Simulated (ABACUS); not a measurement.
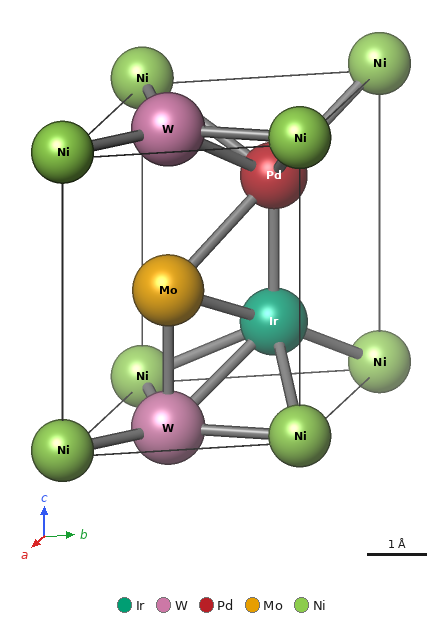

*The structure as given in the input (ball-and-stick view of the cell of the calculation, seen slightly off an axis).*

Band-structure run of NiMoIrPdW (part 1 of 4)

- system: NiMoIrPdW (5 atoms in the cell)
- method: Kohn-Sham DFT of a periodic cell, PBE, spin-orbit coupling, PseudoDojo NC FR 0.4 PBE standard, spin-polarised (ABACUS 3.10.1)

The structure was built on a prototype by a generator; it need not be a known phase.

### The input
```python
"""ABACUS run from a structure file: ASE reads it, the script writes STRU, KPT and INPUT."""
import re
import subprocess
from ase.io import read
from ase.units import Bohr

atoms = read("NiMoIrPdW.cif")
atoms = atoms[(-atoms.numbers).argsort(kind="stable")]  # ABACUS lists atoms element by element
pseudo = {'Ir': 'Ir.upf', 'W': 'W.upf', 'Pd': 'Pd.upf', 'Mo': 'Mo.upf', 'Ni': 'Ni.upf'}
orbital = {'Ir': 'Ir_confined-atom_7au_3s2p2d1f.orb', 'W': 'W_confined-atom_7au_3s2p2d1f.orb', 'Pd': 'Pd_confined-atom_7au_3s2p2d1f.orb', 'Mo': 'Mo_confined-atom_7au_3s2p2d1f.orb', 'Ni': 'Ni_confined-atom_7au_3s2p2d1f.orb'}
magmoms = [[0.346, 0.346, 0.346], [0.0, 0.0, 0.0], [0.0, 0.0, 0.0], [0.577, 0.577, 0.577], [0.577, 0.577, 0.577]]
kmesh = [4, 4, 3]
params = {
    'suffix': 'NiMoIrPdW',
    'calculation': 'scf',
    'basis_type': 'lcao',
    'pseudo_dir': './',
    'orbital_dir': './',
    'symmetry': -1,
    'dft_functional': 'pbe',
    'ecutwfc': 100,
    'pseudo_rcut': 7,
    'nspin': 4,
    'nbands': 116,
    'ks_solver': 'genelpa',
    'smearing_method': 'fd',
    'smearing_sigma': 0.00367493,
    'scf_thr': 1e-07,
    'scf_nmax': 100,
    'mixing_type': 'broyden',
    'mixing_beta': 0.4,
    'cal_force': 1,
    'cal_stress': 1,
    'noncolin': 0,
    'lspinorb': 1,
    'out_mul': 1,
    'out_chg': 1,
    'out_pot': 2,
    'out_elf': 0,
}

symbols = atoms.get_chemical_symbols()
elements = list(dict.fromkeys(symbols))
lines = ["ATOMIC_SPECIES"] + [f"{e} {atoms.get_masses()[symbols.index(e)]:.4f} {pseudo[e]}" for e in elements]
if orbital:
    lines += ["", "NUMERICAL_ORBITAL"] + [orbital[e] for e in elements]
lines += ["", "LATTICE_CONSTANT", f"{1 / Bohr:.10f}", "", "LATTICE_VECTORS"]
lines += [" ".join(f"{x:.10f}" for x in v) for v in atoms.cell]
lines += ["", "ATOMIC_POSITIONS", "Direct"]
for e in elements:
    lines += ["", e, "0.0", str(symbols.count(e))]
    for i, p in enumerate(atoms.get_scaled_positions(wrap=False)):
        if symbols[i] == e:
            mag = "" if magmoms is None else " mag " + " ".join(str(x) for x in (magmoms[i] if isinstance(magmoms[i], list) else [magmoms[i]]))
            lines.append(" ".join(f"{x:.10f}" for x in p) + " 1 1 1" + mag)
open("STRU", "w").write("\n".join(lines) + "\n")
open("KPT", "w").write("K_POINTS\n0\nGamma\n%d %d %d 0 0 0\n" % tuple(kmesh))
open("INPUT", "w").write("INPUT_PARAMETERS\n" + "".join(f"{k:<20s}{v}\n" for k, v in params.items()))

done = subprocess.run(['mpirun', '-np', '4', 'abacus'])
if done.returncode:
    raise SystemExit(done.returncode)
log = open("OUT.NiMoIrPdW/running_scf.log").read()
print("final energy (eV):", re.findall(r"FINAL_ETOT_IS (\S+)", log))
```

### File NiMoIrPdW.cif
```
data_NiMoIrPdW
_cell_length_a 4.14670000
_cell_length_b 4.14670213
_cell_length_c 5.41629000
_cell_angle_alpha 90.00000000
_cell_angle_beta 90.00000000
_cell_angle_gamma 119.99998302
_space_group_name_H-M_alt 'P1'
_space_group_name_Hall 'P 1'
_space_group_IT_number 1
loop_
_space_group_symop_operation_xyz
'x,y,z'
loop_
_atom_site_label
_atom_site_type_symbol
_atom_site_symmetry_multiplicity
_atom_site_Wyckoff_symbol
_atom_site_fract_x
_atom_site_fract_y
_atom_site_fract_z
_atom_site_occupancy
Ni1 Ni 1 a 0.0000000000 0.0000000000 0.0222100000 1
Mo1 Mo 1 a 0.6666700000 0.3333300000 0.4599600000 1
Pd1 Pd 1 a 0.3333300000 0.6666700000 0.7460100000 1
Ir1 Ir 1 a 0.3333300000 0.6666700000 0.2564100000 1
W1 W 1 a 0.6666700000 0.3333300000 0.9998500000 1
```

### File INPUT
```
INPUT_PARAMETERS
suffix              NiMoIrPdW
calculation         scf
basis_type          lcao
pseudo_dir          ./
orbital_dir         ./
symmetry            -1
dft_functional      pbe
ecutwfc             100
pseudo_rcut         7
nspin               4
nbands              116
ks_solver           genelpa
smearing_method     fd
smearing_sigma      0.00367493
scf_thr             1e-07
scf_nmax            100
mixing_type         broyden
mixing_beta         0.4
cal_force           1
cal_stress          1
noncolin            0
lspinorb            1
out_mul             1
out_chg             1
out_pot             2
out_elf             0
```

### File STRU
```
ATOMIC_SPECIES
Ir 192.2170 Ir.upf
W 183.8400 W.upf
Pd 106.4200 Pd.upf
Mo 95.9500 Mo.upf
Ni 58.6934 Ni.upf

NUMERICAL_ORBITAL
Ir_confined-atom_7au_3s2p2d1f.orb
W_confined-atom_7au_3s2p2d1f.orb
Pd_confined-atom_7au_3s2p2d1f.orb
Mo_confined-atom_7au_3s2p2d1f.orb
Ni_confined-atom_7au_3s2p2d1f.orb

LATTICE_CONSTANT
1.8897261258

LATTICE_VECTORS
4.1467000000 0.0000000000 0.0000000000
-2.0733500007 3.5911500010 0.0000000000
0.0000000000 0.0000000000 5.4162900000

ATOMIC_POSITIONS
Direct

Ir
0.0
1
0.3333300000 0.6666700000 0.2564100000 1 1 1 mag 0.346 0.346 0.346

W
0.0
1
0.6666700000 0.3333300000 0.9998500000 1 1 1 mag 0.0 0.0 0.0

Pd
0.0
1
0.3333300000 0.6666700000 0.7460100000 1 1 1 mag 0.0 0.0 0.0

Mo
0.0
1
0.6666700000 0.3333300000 0.4599600000 1 1 1 mag 0.577 0.577 0.577

Ni
0.0
1
0.0000000000 0.0000000000 0.0222100000 1 1 1 mag 0.577 0.577 0.577
```

### File KPT
```
K_POINTS
0
Gamma
4 4 3 0 0 0
```

Launched with:
```bash
OMP_NUM_THREADS=1 python run_abacus.py > log
```

### Output
```
ABACUS v3.10.1

               Atomic-orbital Based Ab-initio Computation at UStc

 ------------------------------------------------------------------------------------

 READING GENERAL INFORMATION
                           global_out_dir = OUT.NiMoIrPdW/
                           global_in_card = INPUT
                               pseudo_dir = ./
                              orbital_dir = ./
                                    DSIZE = 4
                                    GSIZE = 1

 READING UNITCELL INFORMATION
                                    ntype = 5
                  lattice constant (Bohr) = 1.88973
              lattice constant (Angstrom) = 1

 READING ATOM TYPE 1
                               atom label = Ir
                      L=0, number of zeta = 3
                      L=1, number of zeta = 2
                      L=2, number of zeta = 2
                      L=3, number of zeta = 1
             number of atom for this type = 1
               magnetization of element 1 = [ 0, 0, 0.346 ]

 READING ATOM TYPE 2
                               atom label = W
                      L=0, number of zeta = 3
                      L=1, number of zeta = 2
                      L=2, number of zeta = 2
                      L=3, number of zeta = 1
             number of atom for this type = 1
               magnetization of element 2 = [ 0, 0, 0 ]

 READING ATOM TYPE 3
                               atom label = Pd
                      L=0, number of zeta = 3
                      L=1, number of zeta = 2
                      L=2, number of zeta = 2
                      L=3, number of zeta = 1
             number of atom for this type = 1
               magnetization of element 3 = [ 0, 0, 0 ]

 READING ATOM TYPE 4
                               atom label = Mo
                      L=0, number of zeta = 3
                      L=1, number of zeta = 2
                      L=2, number of zeta = 2
                      L=3, number of zeta = 1
             number of atom for this type = 1
               magnetization of element 4 = [ 0, 0, 0.577 ]

 READING ATOM TYPE 5
                               atom label = Ni
                      L=0, number of zeta = 3
                      L=1, number of zeta = 2
                      L=2, number of zeta = 2
                      L=3, number of zeta = 1
             number of atom for this type = 1
               magnetization of element 5 = [ 0, 0, 0.577 ]

                        TOTAL ATOM NUMBER = 5
DIRECT COORDINATES
    atom                   x                   y                   z     mag                  vx                  vy                  vz
taud_Ir1            0.3333300000        0.6666700000        0.2564100000  0.5993        0.0000000000        0.0000000000        0.0000000000
taud_W1            0.6666700000        0.3333300000        0.9998500000  0.0000        0.0000000000        0.0000000000        0.0000000000
taud_Pd1            0.3333300000        0.6666700000        0.7460100000  0.0000        0.0000000000        0.0000000000        0.0000000000
taud_Mo1            0.6666700000        0.3333300000        0.4599600000  0.9994        0.0000000000        0.0000000000        0.0000000000
taud_Ni1            0.0000000000        0.0000000000        0.0222100000  0.9994        0.0000000000        0.0000000000        0.0000000000

                          Volume (Bohr^3) = 544.295
                             Volume (A^3) = 80.6562

 Lattice vectors: (Cartesian coordinate: in unit of a_0)
              +4.1467                  +0                  +0
             -2.07335            +3.59115                  +0
                   +0                  +0            +5.41629
 Reciprocal vectors: (Cartesian coordinate: in unit of 2 pi/a_0)
            +0.241156           +0.139231                  -0
                   -0           +0.278462                  -0
                   +0                  -0           +0.184628
 The esolver type has been set to : ksdft_lcao

                PAO radial cut off (Bohr) = 7

 Read in pseudopotential file is Ir.upf
                     pseudopotential type = NC
          exchange-correlation functional = PBE
                 nonlocal core correction = 1
                        valence electrons = 17
                                     lmax = 3
                           number of zeta = 6
                     number of projectors = 14
                           L of projector = 0
                           L of projector = 0
                           L of projector = 1
                           L of projector = 1
                           L of projector = 1
                           L of projector = 1
                           L of projector = 2
                           L of projector = 2
                           L of projector = 2
                           L of projector = 2
                           L of projector = 3
                           L of projector = 3
                           L of projector = 3
                           L of projector = 3
                PAO radial cut off (Bohr) = 7

 Read in pseudopotential file is W.upf
                     pseudopotential type = NC
          exchange-correlation functional = PBE
                 nonlocal core correction = 1
                        valence electrons = 14
                                     lmax = 3
                           number of zeta = 6
                     number of projectors = 14
                           L of projector = 0
                           L of projector = 0
                           L of projector = 1
                           L of projector = 1
                           L of projector = 1
                           L of projector = 1
                           L of projector = 2
                           L of projector = 2
                           L of projector = 2
                           L of projector = 2
                           L of projector = 3
                           L of projector = 3
                           L of projector = 3
                           L of projector = 3
                PAO radial cut off (Bohr) = 7

 Read in pseudopotential file is Pd.upf
                     pseudopotential type = NC
          exchange-correlation functional = PBE
                 nonlocal core correction = 1
                        valence electrons = 18
                                     lmax = 2
                           number of zeta = 5
                     number of projectors = 10
                           L of projector = 0
                           L of projector = 0
                           L of projector = 1
                           L of projector = 1
                           L of projector = 1
                           L of projector = 1
                           L of projector = 2
                           L of projector = 2
                           L of projector = 2
                           L of projector = 2
                PAO radial cut off (Bohr) = 7

 Read in pseudopotential file is Mo.upf
                     pseudopotential type = NC
          exchange-correlation functional = PBE
                 nonlocal core correction = 1
                        valence electrons = 14
                                     lmax = 2
                           number of zeta = 6
                     number of projectors = 10
                           L of projector = 0
                           L of projector = 0
                           L of projector = 1
                           L of projector = 1
                           L of projector = 1
                           L of projector = 1
                           L of projector = 2
                           L of projector = 2
                           L of projector = 2
                           L of projector = 2
                PAO radial cut off (Bohr) = 7

 Read in pseudopotential file is Ni.upf
                     pseudopotential type = NC
          exchange-correlation functional = PBE
                 nonlocal core correction = 1
                        valence electrons = 18
                                     lmax = 2
                           number of zeta = 6
                     number of projectors = 10
                           L of projector = 0
                           L of projector = 0
                           L of projector = 1
                           L of projector = 1
                           L of projector = 1
                           L of projector = 1
                           L of projector = 2
                           L of projector = 2
                           L of projector = 2
                           L of projector = 2
     initial pseudo atomic orbital number = 98

 SETUP THE ELECTRONS NUMBER
            electron number of element Ir = 17
      total electron number of element Ir = 17
             electron number of element W = 14
       total electron number of element W = 14
            electron number of element Pd = 18
      total electron number of element Pd = 18
            electron number of element Mo = 14
      total electron number of element Mo = 14
            electron number of element Ni = 18
      total electron number of element Ni = 18
            AUTOSET number of electrons:  = 81
                           occupied bands = 81
                                   NLOCAL = 260
                                   NBANDS = 116
                                   NBANDS = 116
                                   NLOCAL = 260

%%%%%%%%%%%%%%%%%%%%%%%%%%%%%%%%%%%%%%%%%%%%%%%%%%%%%%%%%%%%%%%%%%%%%%%%%%%%%%%%%%%%%%%%%%%%%%%%%%%%%%%%%%
 Warning: the number of valence electrons in pseudopotential > 9 for Ir: [Xe] 4f14 5d7 6s2
 Warning: the number of valence electrons in pseudopotential > 6 for W: [Xe] 4f14 5d4 6s2
 Warning: the number of valence electrons in pseudopotential > 10 for Pd: [Kr] 4d10
 Warning: the number of valence electrons in pseudopotential > 6 for Mo: [Kr] 4d5 5s1
 Warning: the number of valence electrons in pseudopotential > 10 for Ni: [Ar] 3d8 4s2
 Pseudopotentials with additional electrons can yield (more) accurate outcomes, but may be less efficient.
 If you're confident that your chosen pseudopotential is appropriate, you can safely ignore this warning.
%%%%%%%%%%%%%%%%%%%%%%%%%%%%%%%%%%%%%%%%%%%%%%%%%%%%%%%%%%%%%%%%%%%%%%%%%%%%%%%%%%%%%%%%%%%%%%%%%%%%%%%%%%

 SETUP THE PLANE WAVE BASIS
 energy cutoff for charge/potential (unit:Ry) = 400
            fft grid for charge/potential = [ 50, 50, 72 ]
                        fft grid division = [ 5, 5, 3 ]
        big fft grid for charge/potential = [ 10, 10, 24 ]
                                     nbxx = 600
                                     nrxx = 45000

 SETUP PLANE WAVES FOR CHARGE/POTENTIAL
                    number of plane waves = 73379
                         number of sticks = 1675

 PARALLEL PW FOR CHARGE/POTENTIAL
     PROC   COLUMNS(POT)             PW
        1            419          18347
        2            419          18347
        3            418          18342
        4            419          18343
 --------------- sum -------------------
        4           1675          73379
                            number of |g| = 7198
                                  max |g| = 36.1578
                                  min |g| = 0.0775413

----------- Double Check Mixing Parameters Begin ------------
mixing_type: broyden
mixing_beta: 0.4
mixing_gg0: 1
mixing_gg0_min: 0.1
mixing_beta_mag: 1.6
mixing_gg0_mag: 0
mixing_ndim: 8
----------- Double Check Mixing Parameters End ------------
```
